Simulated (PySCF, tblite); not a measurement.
# C4H2: protonation, NMR shifts

Wanted: protonation, NMR shifts for C4H2 (`C#CC#C`).

Computed with tblite 0.8.0 and PySCF 2.14.0 and routines of our own; the level stands in each step. Atoms count from 0.

## 1. The starting structure

6 atoms, charge 0, multiplicity 1; geometry from: start built from the parent or by distance geometry.

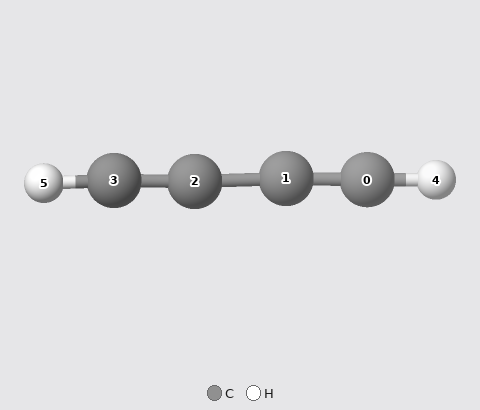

The starting geometry (carbon grey, hydrogen white).

## 2. Geometry optimisation with GFN2-xTB

The job: settings as JSON, then the geometry in Å.

```
{"job": {"kind": "relax", "xc": "GFN2-xTB", "basis": "xTB"}, "charge": 0, "multiplicity": 1}
C      1.902400     0.311600     0.068700
C      0.683100     0.137000     0.094000
C     -0.682700    -0.115200     0.155200
C     -1.894200    -0.296800     0.169500
H      2.936400     0.470200     0.040800
H     -2.938700    -0.502800     0.201700
```

Started as:

```
$ OMP_NUM_THREADS=1 python redox_run.py task.json out
```

The driver reads the jobs from task.json and runs them one after another.

Standard output:

```text
step      E/eV     max force
  0    -256.46311    2.982
  1    -256.37889    5.827
  2    -256.53109    0.676
  3    -256.54660    0.515
  4    -256.54768    1.561
  5    -256.56139    0.427
  6    -256.56265    0.052
  7    -256.56280    0.034
  8    -256.56287    0.028
  9    -256.56306    0.024
 10    -256.56312    0.018
 11    -256.56314    0.014
 12    -256.56315    0.015
 13    -256.56317    0.018
 14    -256.56320    0.019
 15    -256.56322    0.011
 16    -256.56323    0.010
```

Along the way: (the energy doesn't fall at every step)

| step | energy from step 0 (eV) | largest force (eV/Å) |
| --- | --- | --- |
| 0 | 0.0000 | 2.9818 |
| 1 | 0.0842 | 5.8270 |
| 2 | -0.0680 | 0.6757 |
| 3 | -0.0835 | 0.5147 |
| 4 | -0.0846 | 1.5607 |
| 5 | -0.0983 | 0.4270 |
| 6 | -0.0995 | 0.0520 |
| 7 | -0.0997 | 0.0335 |
| 8 | -0.0998 | 0.0281 |
| 9 | -0.1000 | 0.0240 |
| 10 | -0.1000 | 0.0184 |
| 11 | -0.1000 | 0.0144 |
| 12 | -0.1000 | 0.0153 |
| 13 | -0.1001 | 0.0181 |
| 14 | -0.1001 | 0.0187 |
| 15 | -0.1001 | 0.0109 |
| 16 | -0.1001 | 0.0097 |

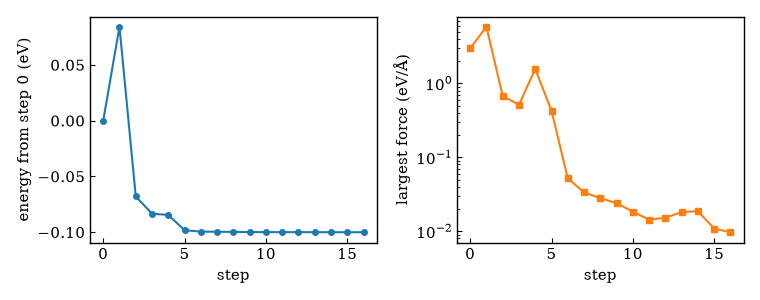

Energy and largest force along the relaxation.

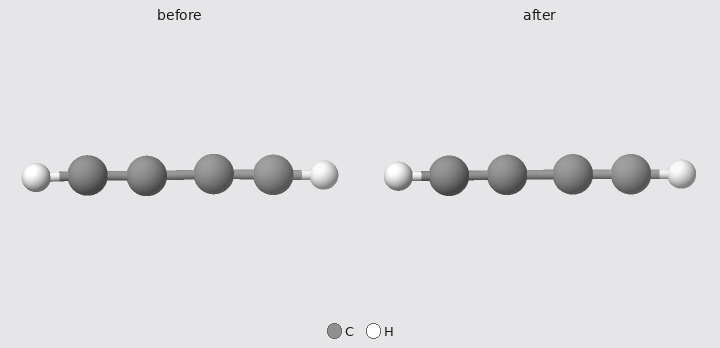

The geometry before (left) and after (right).

Close pairs (by a distance rule), those that changed most:

| bond | before (Å) | after (Å) | change (Å) |
| --- | --- | --- | --- |
| C1–C2 | 1.390 | 1.360 | -0.030 |
| C0–C1 | 1.232 | 1.204 | -0.028 |
| C2–C3 | 1.225 | 1.204 | -0.021 |
| C3–H5 | 1.065 | 1.048 | -0.017 |
| C0–H4 | 1.046 | 1.048 | +0.002 |

The next job starts from the end point, and lists it.

## 3. Vibrational analysis with GFN2-xTB

The job: settings as JSON, then the geometry in Å.

```
{"job": {"kind": "ir", "xc": "GFN2-xTB", "basis": "xTB"}, "charge": 0, "multiplicity": 1}
C      1.859258     0.306866     0.069982
C      0.670805     0.117810     0.103292
C     -0.670803    -0.103751     0.141319
C     -1.856742    -0.308010     0.173877
H      2.894186     0.471338     0.040591
H     -2.890461    -0.480272     0.200800
```

Standard output:

```text
mode    cm-1     km/mol
  1     193.2      0.16
  2     193.3      0.17
  3     373.6      0.00
  4     373.7      0.00
  5     601.4     37.45
  6     601.4     37.44
  7     679.3      0.00
  8     679.4      0.00
  9     932.7      0.00
 10    2178.3      0.27
 11    2289.7      0.00
 12    3402.8      0.00
 13    3406.3     13.47
ZPE 95.133  H(298)-E 110.173  G(298)-E 34.214 kJ/mol  S 254.77 J/(mol K)
```

The strongest bands and the atoms that carry them (share of the mass-weighted mode):

| cm⁻¹ | km/mol | atoms |
| --- | --- | --- |
| 193 | 0.2 | C2 25 %, C1 25 %, C3 19 %, C0 19 % |
| 193 | 0.2 | C2 25 %, C1 25 %, C3 19 %, C0 19 % |
| 601 | 37.5 | H5 43 %, H4 43 % |
| 601 | 37.4 | H5 43 %, H4 43 % |
| 2178 | 0.3 | C1 26 %, C2 26 %, C0 20 %, C3 20 % |
| 3406 | 13.5 | H5 44 %, H4 42 % |

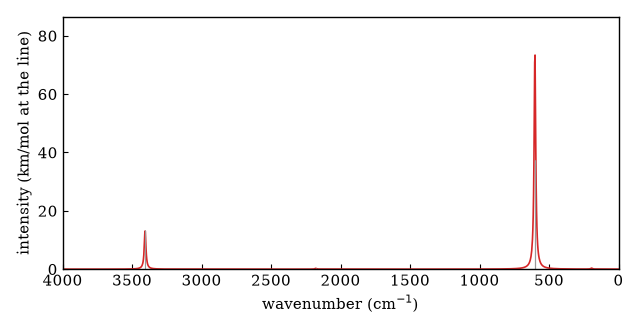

The infrared spectrum from these modes, unscaled. Lines are broadened to a width of 14 cm⁻¹ (Lorentzian).

## 4. Optimising the geometry at PBE0-D3(BJ)/def2-SVP

Settings changed since step 3:

```diff
@@ -1,2 +1,2 @@
-{"job": {"kind": "ir", "xc": "GFN2-xTB", "basis": "xTB"}, "charge": 0, "multiplicity": 1}
+{"job": {"xc": "PBE0", "basis": "def2-SVP", "d3": "d3bj", "grid": 1, "kind": "geom"}, "charge": 0, "multiplicity": 1}
 C      1.859258     0.306866     0.069982
```

Standard output:

```text
step   0  E = -153.17680832  max force = 0.021743
step   1  E = -153.17860635  max force = 0.003534
step   2  E = -153.17861809  max force = 0.000085
optimisation converged
```

It took 3.1 s on 1 thread of Intel Xeon Platinum 8488C, shared host.

Along the way:

| step | energy from step 0 (eV) | largest force component (eV/Å) |
| --- | --- | --- |
| 0 | 0.0000 | 1.1181 |
| 1 | -0.0489 | 0.1817 |
| 2 | -0.0492 | 0.0044 |

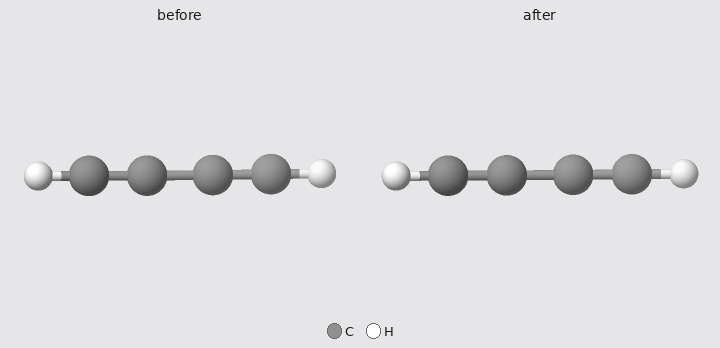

Before and after, at one scale.

Close pairs (by a distance rule), those that changed most:

| bond | before (Å) | after (Å) | change (Å) |
| --- | --- | --- | --- |
| C3–H5 | 1.048 | 1.075 | +0.026 |
| C0–H4 | 1.048 | 1.075 | +0.026 |
| C1–C2 | 1.360 | 1.373 | +0.012 |
| C2–C3 | 1.204 | 1.216 | +0.012 |
| C0–C1 | 1.204 | 1.216 | +0.012 |

The end geometry stands in the next job.

| at the end point | value |
| --- | --- |
| point group (found at 0.08 Å tolerance) | Dinfh |
| rotational constants (GHz, main isotopes) | 4.356, 4.356 |
| dipole moment (D) | 0.00 |

## 5. Harmonic vibrations (C₄H₂): PBE0-D3(BJ)/def2-SVP

The job: settings as JSON, then the geometry in Å.

```
{"job": {"xc": "PBE0", "basis": "def2-SVP", "d3": "d3bj", "grid": 2, "kind": "hessian"}, "charge": 0, "multiplicity": 1}
C      1.877446     0.308355     0.068976
C      0.677740     0.112776     0.102978
C     -0.676284    -0.108920     0.141274
C     -1.875644    -0.306691     0.174866
H      2.937882     0.480226     0.039011
H     -2.935519    -0.482108     0.204139
```

Standard output:

```text
coarse grid: 5584 points
cycle   1  E = -153.1311382345  dE =  5.002e-01  |g| = 2.788e-01  |ddm| = 3.029e+00
cycle   2  E = -153.1414697234  dE = -1.033e-02  |g| = 1.884e-01  |ddm| = 6.631e-01
cycle   3  E = -153.1497088714  dE = -8.239e-03  |g| = 9.470e-02  |ddm| = 2.541e-01
cycle   4  E = -153.1518547929  dE = -2.146e-03  |g| = 2.302e-02  |ddm| = 7.948e-02
cycle   5  E = -153.1519864807  dE = -1.317e-04  |g| = 1.606e-03  |ddm| = 2.503e-02
cycle   6  E = -153.1519871549  dE = -6.742e-07  |g| = 4.273e-05  |ddm| = 2.555e-03
final grid: 55576 points
cycle   7  E = -153.1786335925  dE = -1.206e-05  |g| = 2.771e-03  |ddm| = 1.623e-02
cycle   8  E = -153.1786346569  dE = -1.064e-06  |g| = 2.118e-03  |ddm| = 6.792e-03
cycle   9  E = -153.1786358351  dE = -1.178e-06  |g| = 9.559e-04  |ddm| = 2.942e-03
cycle  10  E = -153.1786360613  dE = -2.262e-07  |g| = 9.879e-05  |ddm| = 7.436e-04
cycle  11  E = -153.1786360637  dE = -2.357e-09  |g| = 5.932e-06  |ddm| = 7.925e-05
cycle  12  E = -153.1786360637  dE = -1.006e-11  |g| = 4.823e-07  |ddm| = 8.106e-06
converged SCF energy = -153.1786360637

mode    cm-1
  1     244.7
  2     244.7
  3     551.9
  4     551.9
  5     686.8
  6     686.8
  7     692.0
  8     692.0
  9     932.5
 10    2130.8
 11    2313.5
 12    3487.3
 13    3488.3
ZPE 99.907  H(298)-E 113.522  G(298)-E 40.232 kJ/mol  S 245.81 J/(mol K)
```

Wall time 22 s (1 thread of Intel Xeon Platinum 8488C, shared host); peak memory 0.9 GiB.

Zero-point energy 99.91 kJ/mol (xTB gave 95.13).

## 6. Single point (C₄H₂): wB97X-D3(BJ)/def2-TZVP

Geometry: PBE0-D3(BJ)/def2-SVP.

The job: settings as JSON, then the geometry in Å.

```
{"job": {"kind": "sp", "xc": "wB97X", "basis": "def2-TZVP", "d3": "d3bj", "grid": 2}, "charge": 0, "multiplicity": 1}
C      1.877446     0.308355     0.068976
C      0.677740     0.112776     0.102978
C     -0.676284    -0.108920     0.141274
C     -1.875644    -0.306691     0.174866
H      2.937882     0.480226     0.039011
H     -2.935519    -0.482108     0.204139
```

Standard output:

```text
coarse grid: 5584 points
cycle   1  E = -153.5873630171  dE =  6.006e-01  |g| = 2.566e-01  |ddm| = 3.905e+00
cycle   2  E = -153.6054893384  dE = -1.813e-02  |g| = 6.951e-02  |ddm| = 7.480e-01
cycle   3  E = -153.6068150598  dE = -1.326e-03  |g| = 1.973e-02  |ddm| = 1.865e-01
cycle   4  E = -153.6069458115  dE = -1.308e-04  |g| = 3.499e-03  |ddm| = 6.198e-02
cycle   5  E = -153.6069512538  dE = -5.442e-06  |g| = 1.162e-03  |ddm| = 1.654e-02
final grid: 55576 points
cycle   6  E = -153.5966969725  dE = -1.903e-05  |g| = 2.079e-03  |ddm| = 1.094e-01
cycle   7  E = -153.5966965571  dE =  4.154e-07  |g| = 2.451e-03  |ddm| = 5.304e-03
cycle   8  E = -153.5966978863  dE = -1.329e-06  |g| = 2.977e-04  |ddm| = 1.389e-03
cycle   9  E = -153.5966979083  dE = -2.206e-08  |g| = 5.088e-05  |ddm| = 4.379e-04
cycle  10  E = -153.5966979091  dE = -7.444e-10  |g| = 7.940e-06  |ddm| = 9.231e-05
converged SCF energy = -153.5966979091
```

It took 2.1 s on 1 thread of Intel Xeon Platinum 8488C, shared host.

## 7. Optimising the geometry with GFN2-xTB

This step treats C₄H₃+, `C#C[C+]=C`.

The job: settings as JSON, then the geometry in Å.

```
{"job": {"kind": "relax", "xc": "GFN2-xTB", "basis": "xTB"}, "charge": 1, "multiplicity": 1}
C      1.893700     0.302200     0.063700
C      0.667000     0.121400     0.080000
C     -0.658800    -0.116500     0.144500
C     -1.878100    -0.292100     0.154300
H      2.934700     0.476400     0.050300
H     -2.946500    -0.483800     0.195400
H      1.809700     0.658000     1.058300
```

Standard output:

```text
step      E/eV     max force
  0    -256.53223    2.639
  1    -256.66222    2.141
  2    -256.80182    2.098
  3    -256.90867    2.292
  4    -257.06740    2.781
  5    -257.18320    0.919
  6    -257.23022    0.641
  7    -257.26645    0.796
  8    -257.30271    0.645
  9    -257.32814    0.481
 10    -257.34482    0.421
 11    -257.36076    0.479
 12    -257.37749    0.437
 13    -257.38785    0.289
 14    -257.39489    0.307
 15    -257.39990    0.287
 16    -257.40355    0.249
 17    -257.40896    0.268
 18    -257.41548    0.337
 19    -257.42290    0.385
 20    -257.43213    0.389
 21    -257.44462    0.348
 22    -257.45491    0.318
 23    -257.45768    0.482
 24    -257.46141    0.129
 25    -257.46332    0.145
 26    -257.46431    0.071
 27    -257.46448    0.050
 28    -257.46459    0.035
 29    -257.46463    0.020
 30    -257.46466    0.015
 31    -257.46468    0.020
 32    -257.46469    0.015
 33    -257.46469    0.005
```

Relaxation path: (not every step is listed)

| step | energy from step 0 (eV) | largest force (eV/Å) |
| --- | --- | --- |
| 0 | 0.0000 | 2.6390 |
| 1 | -0.1300 | 2.1413 |
| 2 | -0.2696 | 2.0979 |
| 3 | -0.3764 | 2.2921 |
| 4 | -0.5352 | 2.7814 |
| 5 | -0.6510 | 0.9187 |
| 6 | -0.6980 | 0.6408 |
| 7 | -0.7342 | 0.7963 |
| 8 | -0.7705 | 0.6445 |
| 10 | -0.8126 | 0.4214 |
| 12 | -0.8453 | 0.4368 |
| 14 | -0.8627 | 0.3066 |
| 16 | -0.8713 | 0.2486 |
| 18 | -0.8832 | 0.3367 |
| 20 | -0.8999 | 0.3891 |
| 22 | -0.9227 | 0.3178 |
| 24 | -0.9292 | 0.1294 |
| 26 | -0.9321 | 0.0707 |
| 28 | -0.9324 | 0.0355 |
| 29 | -0.9324 | 0.0201 |
| 30 | -0.9324 | 0.0150 |
| 31 | -0.9324 | 0.0197 |
| 32 | -0.9325 | 0.0150 |
| 33 | -0.9325 | 0.0055 |

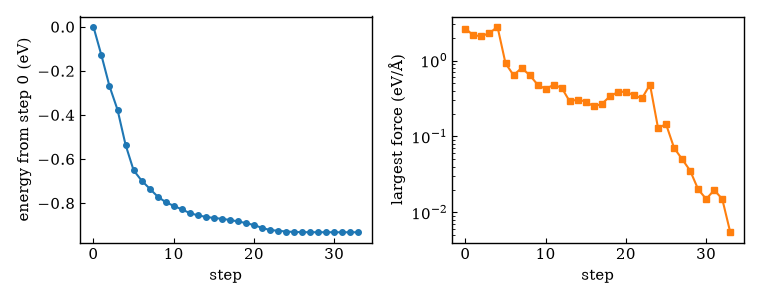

Energy and largest force along the relaxation.

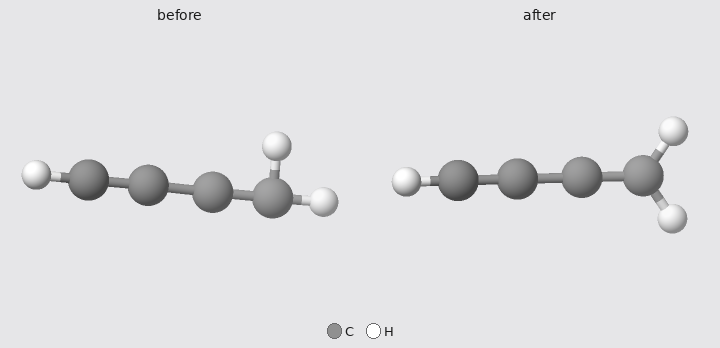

Before and after, at one scale.

Close pairs (by a distance rule), those that changed most:

| bond | before (Å) | after (Å) | change (Å) |
| --- | --- | --- | --- |
| C0–H4 | 1.056 | 1.089 | +0.034 |
| C0–H6 | 1.060 | 1.089 | +0.030 |
| C3–H5 | 1.086 | 1.060 | -0.026 |
| C1–C2 | 1.349 | 1.325 | -0.023 |
| C0–C1 | 1.240 | 1.262 | +0.022 |
| C2–C3 | 1.232 | 1.221 | -0.011 |

The end geometry stands in the next job.

## 8. Harmonic vibrations with GFN2-xTB

The job: settings as JSON, then the geometry in Å.

```
{"job": {"kind": "ir", "xc": "GFN2-xTB", "basis": "xTB"}, "charge": 1, "multiplicity": 1}
C      1.835269     0.417629     0.391976
C      0.603943     0.164462     0.280798
C     -0.689247    -0.100707     0.163851
C     -1.881028    -0.343409     0.055743
H      2.568973     0.255532    -0.396564
H     -2.915989    -0.553992    -0.038031
H      2.299644     0.826094     1.288667
```

Standard output:

```text
mode    cm-1     km/mol
  1     199.9     24.01
  2     208.9     12.48
  3     410.2      5.79
  4     456.9      2.01
  5     657.2     13.05
  6     657.9     64.49
  7     727.4     73.17
  8     808.1    114.88
  9     936.8     35.71
 10    1125.3    258.98
 11    1946.1     60.51
 12    2161.0    551.62
 13    2931.1    195.19
 14    2972.4    339.31
 15    3269.7    211.67
ZPE 116.450  H(298)-E 132.079  G(298)-E 50.704 kJ/mol  S 272.93 J/(mol K)
```

The strongest bands and the atoms that carry them (share of the mass-weighted mode):

| cm⁻¹ | km/mol | atoms |
| --- | --- | --- |
| 658 | 64.5 | H5 79 %, C3 11 % |
| 727 | 73.2 | H5 47 %, C1 16 % |
| 808 | 114.9 | H6 38 %, H4 38 %, C0 21 % |
| 1125 | 259.0 | H6 38 %, H4 38 %, C0 16 % |
| 2161 | 551.6 | C2 57 %, C3 20 %, C1 15 % |
| 2931 | 195.2 | H6 46 %, H4 45 % |
| 2972 | 339.3 | H4 47 %, H6 46 % |
| 3270 | 211.7 | H5 86 %, C3 13 % |

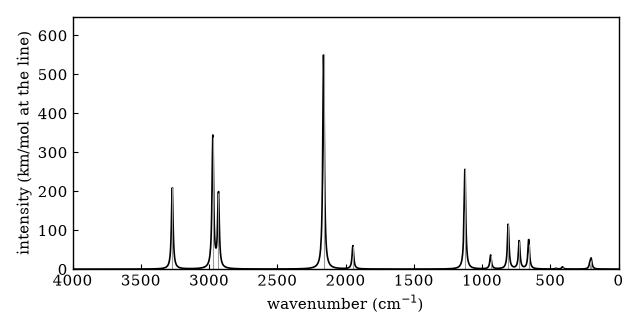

The infrared spectrum from these modes, unscaled. Lines are broadened to a width of 14 cm⁻¹ (Lorentzian).

## 9. Geometry optimisation at PBE0-D3(BJ)/def2-SVP

This step treats C4H3+, `C#C[C+]=C`.

Settings changed since step 8:

```diff
@@ -1,2 +1,2 @@
-{"job": {"kind": "ir", "xc": "GFN2-xTB", "basis": "xTB"}, "charge": 1, "multiplicity": 1}
+{"job": {"xc": "PBE0", "basis": "def2-SVP", "d3": "d3bj", "grid": 1, "kind": "geom"}, "charge": 1, "multiplicity": 1}
 C      1.835269     0.417629     0.391976
```

Standard output:

```text
step   0  E = -153.46830737  max force = 0.028240
step   1  E = -153.47067715  max force = 0.002638
step   2  E = -153.47073259  max force = 0.000310
step   3  E = -153.47073294  max force = 0.000041
optimisation converged
```

Wall time 4.3 s (1 thread of Intel Xeon Platinum 8488C, shared host).

Along the way:

| step | energy from step 0 (eV) | largest force component (eV/Å) |
| --- | --- | --- |
| 0 | 0.0000 | 1.4522 |
| 1 | -0.0645 | 0.1357 |
| 2 | -0.0660 | 0.0159 |
| 3 | -0.0660 | 0.0021 |

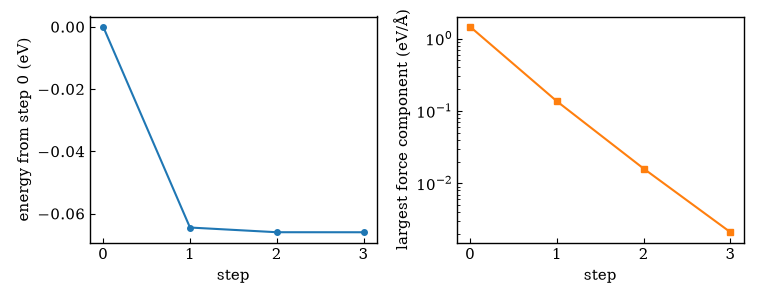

Energy and largest force along the relaxation.

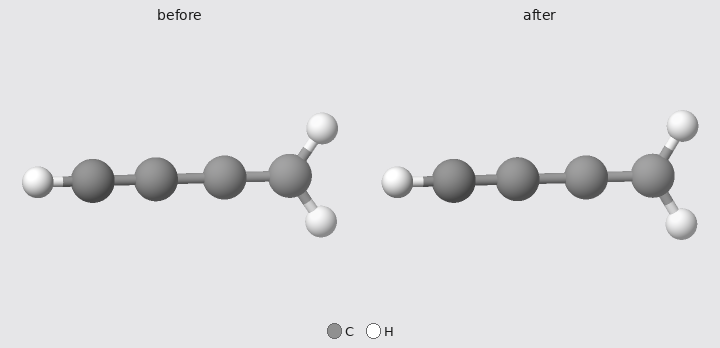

Before and after, at one scale.

Distances of close pairs at the start and the end, largest changes first:

| bond | before (Å) | after (Å) | change (Å) |
| --- | --- | --- | --- |
| C3–H5 | 1.060 | 1.086 | +0.025 |
| C0–C1 | 1.262 | 1.286 | +0.024 |
| C0–H4 | 1.089 | 1.104 | +0.015 |
| C0–H6 | 1.089 | 1.104 | +0.015 |
| C2–C3 | 1.221 | 1.231 | +0.010 |
| C1–C2 | 1.325 | 1.325 | +0.000 |

The final coordinates are the input of the step that follows.

| at the end point | value |
| --- | --- |
| point group (found at 0.08 Å tolerance) | C2v |
| rotational constants (GHz, main isotopes) | 279.1, 4.187, 4.125 |

## 10. Harmonic vibrations (C₄H₃+): PBE0-D3(BJ)/def2-SVP

The job: settings as JSON, then the geometry in Å.

```
{"job": {"xc": "PBE0", "basis": "def2-SVP", "d3": "d3bj", "grid": 2, "kind": "hessian"}, "charge": 1, "multiplicity": 1}
C      1.867774     0.418415     0.397757
C      0.612408     0.164907     0.282277
C     -0.681606    -0.095923     0.163043
C     -1.883850    -0.338084     0.052462
H      2.562317     0.229468    -0.439076
H     -2.943770    -0.552277    -0.044782
H      2.277872     0.830335     1.336105
```

Standard output:

```text
coarse grid: 6208 points
cycle   1  E = -153.4213201996  dE =  7.981e-01  |g| = 2.798e-01  |ddm| = 3.088e+00
cycle   2  E = -153.4015128776  dE =  1.981e-02  |g| = 4.095e-01  |ddm| = 6.835e-01
cycle   3  E = -153.4433343028  dE = -4.182e-02  |g| = 6.361e-02  |ddm| = 3.669e-01
cycle   4  E = -153.4439709254  dE = -6.366e-04  |g| = 4.486e-02  |ddm| = 8.937e-02
cycle   5  E = -153.4444235573  dE = -4.526e-04  |g| = 1.372e-02  |ddm| = 3.807e-02
cycle   6  E = -153.4444712437  dE = -4.769e-05  |g| = 6.850e-03  |ddm| = 1.644e-02
cycle   7  E = -153.4444865876  dE = -1.534e-05  |g| = 6.036e-04  |ddm| = 6.276e-03
cycle   8  E = -153.4444867692  dE = -1.816e-07  |g| = 1.919e-04  |ddm| = 1.036e-03
final grid: 60952 points
cycle   9  E = -153.4707405120  dE = -1.074e-05  |g| = 2.745e-03  |ddm| = 1.777e-02
cycle  10  E = -153.4707416243  dE = -1.112e-06  |g| = 2.047e-03  |ddm| = 6.186e-03
cycle  11  E = -153.4707427574  dE = -1.133e-06  |g| = 3.759e-04  |ddm| = 2.464e-03
cycle  12  E = -153.4707427964  dE = -3.894e-08  |g| = 1.305e-04  |ddm| = 4.523e-04
cycle  13  E = -153.4707428011  dE = -4.712e-09  |g| = 6.429e-05  |ddm| = 1.532e-04
cycle  14  E = -153.4707428022  dE = -1.130e-09  |g| = 1.463e-05  |ddm| = 5.500e-05
cycle  15  E = -153.4707428023  dE = -5.906e-11  |g| = 6.747e-06  |ddm| = 1.856e-05
converged SCF energy = -153.4707428023

mode    cm-1
  1     194.1
  2     223.0
  3     405.1
  4     523.5
  5     658.7
  6     838.7
  7     863.4
  8     884.7
  9     931.3
 10    1268.0
 11    1890.3
 12    2196.4
 13    3089.9
 14    3182.0
 15    3393.4
ZPE 122.871  H(298)-E 138.003  G(298)-E 57.205 kJ/mol  S 271.00 J/(mol K)
```

Wall time 37 s (1 thread of Intel Xeon Platinum 8488C, shared host); peak memory 1 GiB.

Zero-point energy 122.87 kJ/mol (xTB gave 116.45).

[end of part 1 of 2]
